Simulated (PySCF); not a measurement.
# CH7B3ClN: core binding energies at several levels of theory, part 4 of 4

PySCF 2.14.0. Atoms count from 0.

### Step 9. X-ray photoelectron lines: SCAN, X2C

What the job is given:

```
{"job": {"kind": "xps", "basis": "def2-TZVP"}, "charge": 0, "multiplicity": 1}
B      1.271382     0.076421     0.860050
N      1.298382    -1.043776     1.766381
B      0.063454    -1.772231     1.951706
B      2.548435    -1.393113     2.441997
C      3.876148    -0.575556     2.295124
Cl     2.588351    -2.820404     3.488608
H      2.264566     0.728987     0.660966
H      0.240965     0.354145     0.300581
H      0.009302    -2.713006     2.698315
H     -0.909879    -1.407830     1.341284
H      4.683651    -0.983211     2.915884
H      3.719103     0.481133     2.566589
H      4.212349    -0.565951     1.245082
```

With the program's defaults for keys left out, this is: delta-SCF UKS SCAN, def2-TZVP on the ionised atom, pcseg-1 elsewhere, spin-free X2C.

Standard output:

```text
ground state, core basis on atom 0 (B), 140 functions
  cycle   1  E = -633.10371898  |g| = 4.96e-01
  cycle   2  E = -633.06782808  |g| = 6.20e-01
  cycle   3  E = -633.16415097  |g| = 1.07e-01
  cycle   4  E = -633.16677706  |g| = 3.23e-02
  cycle   5  E = -633.16703594  |g| = 6.43e-03
  cycle   6  E = -633.16704509  |g| = 2.55e-03
  cycle   7  E = -633.16704686  |g| = 8.64e-04
  cycle   8  E = -633.16704768  |g| = 2.19e-04
  E(ground) = -633.18198467 Eh
hole in B 1s of atom 0
  cycle   1  E = -625.53470661  |g| = 1.13e+00
  cycle   2  E = -623.44447176  |g| = 1.81e+00
  cycle   3  E = -625.66209769  |g| = 6.04e-01
  cycle   4  E = -625.90959620  |g| = 1.87e-01
  cycle   5  E = -625.90067446  |g| = 2.45e-01
  cycle   6  E = -625.93097881  |g| = 2.66e-02
  cycle   7  E = -625.93142371  |g| = 1.26e-02
  cycle   8  E = -625.93157536  |g| = 7.18e-03
  cycle   9  E = -625.93165509  |g| = 4.32e-03
  cycle  10  E = -625.93169893  |g| = 3.28e-03
  cycle  11  E = -625.93172480  |g| = 2.32e-03
  cycle  12  E = -625.93173519  |g| = 9.82e-04
  cycle  13  E = -625.93173782  |g| = 3.59e-04
  E(ion) = -625.94719266 Eh   <S^2> = 0.8303   hole on atom = 1.000   binding energy = 196.869 eV
ground state, core basis on atom 1 (N), 140 functions
  cycle   1  E = -633.18364630  |g| = 1.09e-02
  cycle   2  E = -633.18364402  |g| = 9.32e-03
  cycle   3  E = -633.18366831  |g| = 3.00e-03
  cycle   4  E = -633.18366936  |g| = 1.30e-03
  cycle   5  E = -633.18367122  |g| = 2.56e-04
  E(ground) = -633.19582780 Eh
hole in N 1s of atom 1
  cycle   1  E = -617.57798472  |g| = 1.82e+00
  cycle   2  E = -616.77311813  |g| = 2.00e+00
  cycle   3  E = -618.14860876  |g| = 5.17e-01
  cycle   4  E = -618.23252530  |g| = 2.56e-01
  cycle   5  E = -618.27055720  |g| = 6.96e-02
  cycle   6  E = -618.27297702  |g| = 1.36e-02
  cycle   7  E = -618.27307083  |g| = 4.76e-03
  cycle   8  E = -618.27308366  |g| = 1.24e-03
  cycle   9  E = -618.27308352  |g| = 5.43e-04
  cycle  10  E = -618.27308474  |g| = 1.20e-04
  E(ion) = -618.28302435 Eh   <S^2> = 0.7643   hole on atom = 1.000   binding energy = 405.798 eV
ground state, core basis on atom 3 (B), 140 functions
  cycle   1  E = -633.17026957  |g| = 4.31e-02
  cycle   2  E = -633.16967870  |g| = 6.10e-02
  cycle   3  E = -633.17074910  |g| = 5.56e-03
  cycle   4  E = -633.17075403  |g| = 3.51e-03
  cycle   5  E = -633.17075784  |g| = 7.75e-04
  cycle   6  E = -633.17075761  |g| = 1.90e-04
  E(ground) = -633.18602064 Eh
hole in B 1s of atom 3
  cycle   1  E = -625.49549138  |g| = 1.15e+00
  cycle   2  E = -623.23175619  |g| = 2.08e+00
  cycle   3  E = -625.74220381  |g| = 4.98e-01
  cycle   4  E = -625.88811388  |g| = 1.50e-01
  cycle   5  E = -625.88880052  |g| = 1.41e-01
  cycle   6  E = -625.89898977  |g| = 3.45e-02
  cycle   7  E = -625.89967166  |g| = 9.82e-03
  cycle   8  E = -625.89973676  |g| = 4.24e-03
  cycle   9  E = -625.89975843  |g| = 2.81e-03
  cycle  10  E = -625.89976646  |g| = 1.30e-03
  cycle  11  E = -625.89976901  |g| = 6.70e-04
  cycle  12  E = -625.89977059  |g| = 1.40e-04
  E(ion) = -625.91366902 Eh   <S^2> = 0.7808   hole on atom = 1.000   binding energy = 197.891 eV
ground state, core basis on atom 4 (C), 140 functions
  cycle   1  E = -633.17243725  |g| = 1.96e-02
  cycle   2  E = -633.17238409  |g| = 2.30e-02
  cycle   3  E = -633.17252777  |g| = 3.98e-03
  cycle   4  E = -633.17253119  |g| = 1.88e-03
  cycle   5  E = -633.17253333  |g| = 5.55e-04
  cycle   6  E = -633.17253311  |g| = 8.95e-05
  E(ground) = -633.18622979 Eh
hole in C 1s of atom 4
  cycle   1  E = -621.94140466  |g| = 1.47e+00
  cycle   2  E = -621.46737648  |g| = 1.54e+00
  cycle   3  E = -622.41479275  |g| = 3.75e-01
  cycle   4  E = -622.46407744  |g| = 1.82e-01
  cycle   5  E = -622.48313985  |g| = 2.66e-02
  cycle   6  E = -622.48349735  |g| = 8.61e-03
  cycle   7  E = -622.48353103  |g| = 5.11e-03
  cycle   8  E = -622.48354429  |g| = 1.61e-03
  cycle   9  E = -622.48354650  |g| = 5.66e-04
  cycle  10  E = -622.48354580  |g| = 2.64e-04
  E(ion) = -622.49529492 Eh   <S^2> = 0.7647   hole on atom = 1.000   binding energy = 290.915 eV
ground state, core basis on atom 5 (Cl), 142 functions
  cycle   1  E = -633.18396874  |g| = 5.17e-02
  cycle   2  E = -633.18334587  |g| = 6.52e-02
  cycle   3  E = -633.18450729  |g| = 1.45e-02
  cycle   4  E = -633.18455031  |g| = 4.27e-03
  cycle   5  E = -633.18455355  |g| = 1.22e-03
  cycle   6  E = -633.18455620  |g| = 1.46e-04
  E(ground) = -633.18124047 Eh
hole in Cl 1s of atom 5
  cycle   1  E = -527.97518682  |g| = 3.72e+00
  cycle   2  E = -528.30800144  |g| = 1.72e+00
  cycle   3  E = -528.86315262  |g| = 6.00e-01
  cycle   4  E = -529.04371847  |g| = 2.27e-01
  cycle   5  E = -529.06289684  |g| = 1.22e-01
  cycle   6  E = -529.06950413  |g| = 2.18e-02
  cycle   7  E = -529.06972711  |g| = 6.48e-03
  cycle   8  E = -529.06974848  |g| = 1.92e-03
  cycle   9  E = -529.06974990  |g| = 3.79e-04
  E(ion) = -529.07868177 Eh   <S^2> = 0.7518   hole on atom = 1.000   binding energy = 2832.775 eV
hole in Cl 2p of atom 5
  cycle   1  E = -625.10962926  |g| = 1.62e+00
  cycle   2  E = -625.08595670  |g| = 1.15e+00
  cycle   3  E = -625.50100287  |g| = 3.13e-01
  cycle   4  E = -625.54640582  |g| = 1.65e-01
  cycle   5  E = -625.55823126  |g| = 5.33e-02
  cycle   6  E = -625.55953851  |g| = 1.45e-02
  cycle   7  E = -625.55964010  |g| = 2.84e-03
  cycle   8  E = -625.55964442  |g| = 1.21e-03
  cycle   9  E = -625.55964360  |g| = 2.72e-04
  E(ion) = -625.56713316 Eh   <S^2> = 0.7512   hole on atom = 1.001   binding energy = 207.190 eV
  2p3/2 = 206.614 eV   2p1/2 = 208.235 eV
```

Run time: 42 s. Hardware: 1 thread of Arm Neoverse V1, shared host; peak memory 0.61 GiB.

Binding energies by hole, beside the orbital energy of the ground state; the difference holds orbital relaxation and, for a density functional, its self-interaction error:

```
       hole  stands for                environment  ΔSCF (eV; 2p as the shell's mean)  −ε (eV)   ⟨S²⟩
  B1s on B0      B0, B2     boron bonded to N, 2 H                             196.87    180.8  0.830
  N1s on N1          N1     nitrogen bonded to 3 B                             405.80    386.5  0.764
  B1s on B3          B3   boron bonded to C, Cl, N                             197.89    181.9  0.781
  C1s on C4          C4  methyl carbon bonded to B                             290.92    273.2  0.765
Cl1s on Cl5         Cl5       chlorine bonded to B                            2832.77   2764.4  0.752
Cl2p on Cl5         Cl5       chlorine bonded to B                             207.15    193.7  0.751
```

Each hole run stands for the others of its class of like atoms.

With the spin-orbit splitting: Cl5 2p3/2 206.61, 2p1/2 208.23 eV. The table gives each 2p level as the mean over the whole 2p shell (two parts 2p3/2, one part 2p1/2), which differs a little from the single hole in the log.

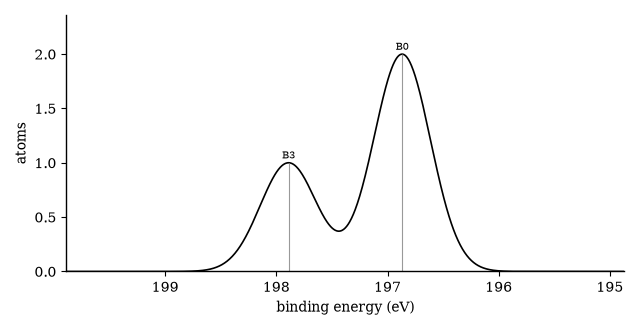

The B1s photoelectron lines, weighted by the number of atoms. Lines are broadened to a width of 0.60 eV (Gaussian).

### Step 10. X-ray photoelectron lines: SCAN, non-relativistic

Same as in step 9 but for these lines:

```diff
@@ -1,2 +1,2 @@
-{"job": {"kind": "xps", "basis": "def2-TZVP"}, "charge": 0, "multiplicity": 1}
+{"job": {"kind": "xps", "x2c": false}, "charge": 0, "multiplicity": 1}
 B      1.271382     0.076421     0.860050
```

Method: delta-SCF UKS SCAN, pcX-2 on the ionised atom, pcseg-1 elsewhere, non-relativistic.

Standard output:

```text
ground state, core basis on atom 0 (B), 154 functions
  cycle   1  E = -631.78479719  |g| = 4.90e-01
  cycle   2  E = -631.74954995  |g| = 6.12e-01
  cycle   3  E = -631.84330304  |g| = 1.06e-01
  cycle   4  E = -631.84585533  |g| = 3.29e-02
  cycle   5  E = -631.84612100  |g| = 6.19e-03
  cycle   6  E = -631.84613295  |g| = 2.39e-03
  cycle   7  E = -631.84613240  |g| = 7.81e-04
  cycle   8  E = -631.84613175  |g| = 2.28e-04
  E(ground) = -631.86153302 Eh
hole in B 1s of atom 0
  cycle   1  E = -624.21505141  |g| = 1.15e+00
  cycle   2  E = -622.02591866  |g| = 1.99e+00
  cycle   3  E = -624.40895050  |g| = 5.45e-01
  cycle   4  E = -624.60580279  |g| = 1.92e-01
  cycle   5  E = -624.60220812  |g| = 2.14e-01
  cycle   6  E = -624.62537060  |g| = 3.00e-02
  cycle   7  E = -624.62583625  |g| = 1.75e-02
  cycle   8  E = -624.62606875  |g| = 7.58e-03
  cycle   9  E = -624.62615666  |g| = 4.48e-03
  cycle  10  E = -624.62620269  |g| = 3.93e-03
  cycle  11  E = -624.62623594  |g| = 2.20e-03
  cycle  12  E = -624.62624710  |g| = 1.19e-03
  cycle  13  E = -624.62625218  |g| = 5.78e-04
  cycle  14  E = -624.62625184  |g| = 2.58e-04
  E(ion) = -624.64123918 Eh   <S^2> = 0.8541   hole on atom = 1.000   binding energy = 196.474 eV
ground state, core basis on atom 1 (N), 154 functions
  cycle   1  E = -631.86513066  |g| = 4.45e-02
  cycle   2  E = -631.86512884  |g| = 1.05e-02
  cycle   3  E = -631.86511080  |g| = 1.30e-02
  cycle   4  E = -631.86515893  |g| = 2.17e-03
  cycle   5  E = -631.86516268  |g| = 4.29e-04
  E(ground) = -631.87699338 Eh
hole in N 1s of atom 1
  cycle   1  E = -616.26575782  |g| = 1.87e+00
  cycle   2  E = -615.41700496  |g| = 2.18e+00
  cycle   3  E = -616.88725389  |g| = 4.56e-01
  cycle   4  E = -616.93449617  |g| = 2.73e-01
  cycle   5  E = -616.97834396  |g| = 6.53e-02
  cycle   6  E = -616.98039668  |g| = 1.53e-02
  cycle   7  E = -616.98051021  |g| = 6.13e-03
  cycle   8  E = -616.98053041  |g| = 1.35e-03
  cycle   9  E = -616.98053097  |g| = 6.39e-04
  cycle  10  E = -616.98053139  |g| = 1.35e-04
  E(ion) = -616.99016786 Eh   <S^2> = 0.7657   hole on atom = 1.000   binding energy = 405.091 eV
ground state, core basis on atom 3 (B), 154 functions
  cycle   1  E = -631.84859895  |g| = 4.86e-02
  cycle   2  E = -631.84821551  |g| = 5.25e-02
  cycle   3  E = -631.84894526  |g| = 1.02e-02
  cycle   4  E = -631.84897129  |g| = 3.37e-03
  cycle   5  E = -631.84897510  |g| = 5.37e-04
  cycle   6  E = -631.84897463  |g| = 2.29e-04
  E(ground) = -631.86470539 Eh
hole in B 1s of atom 3
  cycle   1  E = -624.17315327  |g| = 1.18e+00
  cycle   2  E = -621.81305039  |g| = 2.26e+00
  cycle   3  E = -624.47835342  |g| = 4.22e-01
  cycle   4  E = -624.57857893  |g| = 1.60e-01
  cycle   5  E = -624.58651331  |g| = 9.68e-02
  cycle   6  E = -624.59081081  |g| = 3.61e-02
  cycle   7  E = -624.59150841  |g| = 1.04e-02
  cycle   8  E = -624.59158058  |g| = 7.99e-03
  cycle   9  E = -624.59158574  |g| = 4.52e-03
  cycle  10  E = -624.59159664  |g| = 2.08e-03
  cycle  11  E = -624.59159864  |g| = 2.84e-03
  cycle  12  E = -624.59159755  |g| = 7.97e-04
  cycle  13  E = -624.59159891  |g| = 3.73e-04
  E(ion) = -624.60503650 Eh   <S^2> = 0.7863   hole on atom = 0.998   binding energy = 197.546 eV
ground state, core basis on atom 4 (C), 154 functions
  cycle   1  E = -631.85243587  |g| = 4.05e-02
  cycle   2  E = -631.85236220  |g| = 2.34e-02
  cycle   3  E = -631.85243565  |g| = 1.67e-02
  cycle   4  E = -631.85251177  |g| = 2.27e-03
  cycle   5  E = -631.85251296  |g| = 5.17e-04
  cycle   6  E = -631.85251317  |g| = 7.52e-05
  E(ground) = -631.86598630 Eh
hole in C 1s of atom 4
  cycle   1  E = -620.62338451  |g| = 1.50e+00
  cycle   2  E = -620.10452304  |g| = 1.70e+00
  cycle   3  E = -621.13104398  |g| = 3.32e-01
  cycle   4  E = -621.16172270  |g| = 1.84e-01
  cycle   5  E = -621.18068727  |g| = 3.67e-02
  cycle   6  E = -621.18128270  |g| = 8.32e-03
  cycle   7  E = -621.18129189  |g| = 8.42e-03
  cycle   8  E = -621.18132541  |g| = 1.71e-03
  cycle   9  E = -621.18132895  |g| = 6.62e-04
  cycle  10  E = -621.18132912  |g| = 3.11e-04
  E(ion) = -621.19314391 Eh   <S^2> = 0.7660   hole on atom = 1.000   binding energy = 290.423 eV
ground state, core basis on atom 5 (Cl), 165 functions
  cycle   1  E = -631.87750882  |g| = 4.40e-02
  cycle   2  E = -631.87733322  |g| = 4.27e-02
  cycle   3  E = -631.87771507  |g| = 1.38e-02
  cycle   4  E = -631.87776151  |g| = 4.30e-03
  cycle   5  E = -631.87776588  |g| = 1.36e-03
  cycle   6  E = -631.87776664  |g| = 3.50e-04
  E(ground) = -631.87359792 Eh
hole in Cl 1s of atom 5
  cycle   1  E = -527.05944218  |g| = 5.42e+00
  cycle   2  E = -527.53627793  |g| = 2.13e+00
  cycle   3  E = -528.04000108  |g| = 7.18e-01
  cycle   4  E = -528.23807248  |g| = 3.08e-01
  cycle   5  E = -528.27618143  |g| = 1.50e-01
  cycle   6  E = -528.28567053  |g| = 3.08e-02
  cycle   7  E = -528.28598554  |g| = 1.57e-02
  cycle   8  E = -528.28611441  |g| = 3.08e-03
  cycle   9  E = -528.28611906  |g| = 8.97e-04
  cycle  10  E = -528.28611881  |g| = 1.77e-04
  E(ion) = -528.29257250 Eh   <S^2> = 0.7521   hole on atom = 1.000   binding energy = 2818.583 eV
hole in Cl 2p of atom 5
  cycle   1  E = -623.81535289  |g| = 1.69e+00
  cycle   2  E = -623.83442237  |g| = 1.23e+00
  cycle   3  E = -624.22867709  |g| = 2.81e-01
  cycle   4  E = -624.25786666  |g| = 1.75e-01
  cycle   5  E = -624.27152286  |g| = 5.12e-02
  cycle   6  E = -624.27263541  |g| = 1.67e-02
  cycle   7  E = -624.27277229  |g| = 4.11e-03
  cycle   8  E = -624.27278065  |g| = 1.32e-03
  cycle   9  E = -624.27278056  |g| = 2.68e-04
  E(ion) = -624.27990959 Eh   <S^2> = 0.7514   hole on atom = 1.001   binding energy = 206.635 eV
  2p3/2 = 206.054 eV   2p1/2 = 207.680 eV
```

Run time: 43 s. Hardware: 1 thread of Arm Neoverse V1, shared host; peak memory 0.69 GiB.

The holes in one table. −ε is the ground-state orbital energy:

```
       hole  stands for                environment  ΔSCF (eV; 2p as the shell's mean)  −ε (eV)   ⟨S²⟩
  B1s on B0      B0, B2     boron bonded to N, 2 H                  196.47 (doubtful)    180.7  0.854
  N1s on N1          N1     nitrogen bonded to 3 B                             405.09    386.4  0.766
  B1s on B3          B3   boron bonded to C, Cl, N                             197.55    182.0  0.786
  C1s on C4          C4  methyl carbon bonded to B                             290.42    273.2  0.766
Cl1s on Cl5         Cl5       chlorine bonded to B                            2818.58   2753.6  0.752
Cl2p on Cl5         Cl5       chlorine bonded to B                             206.60    193.4  0.751
```

Each hole run stands for the others of its class of like atoms.

Doubtful: the ion did not converge, its hole moved, or its ⟨S²⟩ is well above 0.75.

With the spin-orbit splitting: Cl5 2p3/2 206.05, 2p1/2 207.68 eV. The table gives each 2p level as the mean over the whole 2p shell (two parts 2p3/2, one part 2p1/2), which differs a little from the single hole in the log.

### Step 11. Summary of results

This closing draws on all 4 parts.

```
                                                                      quantity                    value
                                          rotational constants (main isotopes)     3.97, 2.31, 1.47 GHz
                                              N1s binding energies, SCAN/pcX-2             N1 405.30 eV
                  B1s binding energies, SCAN/pcX-2 (standing for 1 of 3 atoms)             B3 197.59 eV
                                              C1s binding energies, SCAN/pcX-2             C4 290.53 eV
                                             Cl1s binding energies, SCAN/pcX-2           Cl5 2828.63 eV
                                             Cl2p binding energies, SCAN/pcX-2            Cl5 206.61 eV
                                             B1s binding energies, B3LYP/pcX-2  B3 197.82, B0 196.80 eV
                                             N1s binding energies, B3LYP/pcX-2             N1 405.12 eV
                                             C1s binding energies, B3LYP/pcX-2             C4 290.59 eV
                                            Cl1s binding energies, B3LYP/pcX-2           Cl5 2826.20 eV
                                            Cl2p binding energies, B3LYP/pcX-2            Cl5 206.20 eV
                                              B1s binding energies, PBE0/pcX-2  B3 197.22, B0 196.15 eV
                                              N1s binding energies, PBE0/pcX-2             N1 404.73 eV
                                              C1s binding energies, PBE0/pcX-2             C4 290.05 eV
                                             Cl1s binding energies, PBE0/pcX-2           Cl5 2825.59 eV
                                             Cl2p binding energies, PBE0/pcX-2            Cl5 206.02 eV
                                               B1s binding energies, PBE/pcX-2  B3 196.65, B0 195.63 eV
                                               N1s binding energies, PBE/pcX-2             N1 404.44 eV
                                               C1s binding energies, PBE/pcX-2             C4 289.68 eV
                                              Cl1s binding energies, PBE/pcX-2           Cl5 2824.14 eV
                                              Cl2p binding energies, PBE/pcX-2            Cl5 205.60 eV
                                                N1s binding energies, HF/pcX-2             N1 404.62 eV
                    B1s binding energies, HF/pcX-2 (standing for 1 of 3 atoms)             B3 197.87 eV
                                                C1s binding energies, HF/pcX-2             C4 290.37 eV
                                               Cl1s binding energies, HF/pcX-2           Cl5 2829.54 eV
                                               Cl2p binding energies, HF/pcX-2            Cl5 206.00 eV
                                              B1s binding energies, SCAN/pcX-1  B3 197.60, B0 196.52 eV
                                              N1s binding energies, SCAN/pcX-1             N1 405.34 eV
                                              C1s binding energies, SCAN/pcX-1             C4 290.54 eV
                                             Cl1s binding energies, SCAN/pcX-1           Cl5 2828.66 eV
                                             Cl2p binding energies, SCAN/pcX-1            Cl5 206.72 eV
                                          B1s binding energies, SCAN/def2-TZVP  B3 197.89, B0 196.87 eV
                                          N1s binding energies, SCAN/def2-TZVP             N1 405.80 eV
                                          C1s binding energies, SCAN/def2-TZVP             C4 290.92 eV
                                         Cl1s binding energies, SCAN/def2-TZVP           Cl5 2832.77 eV
                                         Cl2p binding energies, SCAN/def2-TZVP            Cl5 207.15 eV
                            N1s binding energies, SCAN/pcX-2, non-relativistic             N1 405.09 eV
B1s binding energies, SCAN/pcX-2, non-relativistic (standing for 1 of 3 atoms)             B3 197.55 eV
                            C1s binding energies, SCAN/pcX-2, non-relativistic             C4 290.42 eV
                           Cl1s binding energies, SCAN/pcX-2, non-relativistic           Cl5 2818.58 eV
                           Cl2p binding energies, SCAN/pcX-2, non-relativistic            Cl5 206.60 eV
```

Single values in the summary come from the first sound run of each kind (SCAN/pcX-2), which need not be the best level. The start of the PBE0/def2-SVP relaxation was shaken at random by about 0.01 Å, so part of the energy gained, and of the first lengths quoted, undoes that. Over 19 steps the energy fell by 0.199 eV; of the close pairs, B2–H9 changed most, 1.144 to 1.205 Å. At B3LYP/pcX-2: B3 (boron bonded to C, Cl, N) binds its B1s electron 1.03 eV more tightly than B0 (boron bonded to N, 2 H). At PBE0/pcX-2: B3 (boron bonded to C, Cl, N) binds its B1s electron 1.07 eV more tightly than B0 (boron bonded to N, 2 H). At PBE/pcX-2: B3 (boron bonded to C, Cl, N) binds its B1s electron 1.02 eV more tightly than B0 (boron bonded to N, 2 H). At SCAN/pcX-1: The B1s levels kept as sound span 1.08 eV, from B0 (boron bonded to N, 2 H) up to B3 (boron bonded to C, Cl, N). At SCAN/def2-TZVP: The B1s levels kept as sound span 1.02 eV, from B0 (boron bonded to N, 2 H) up to B3 (boron bonded to C, Cl, N).
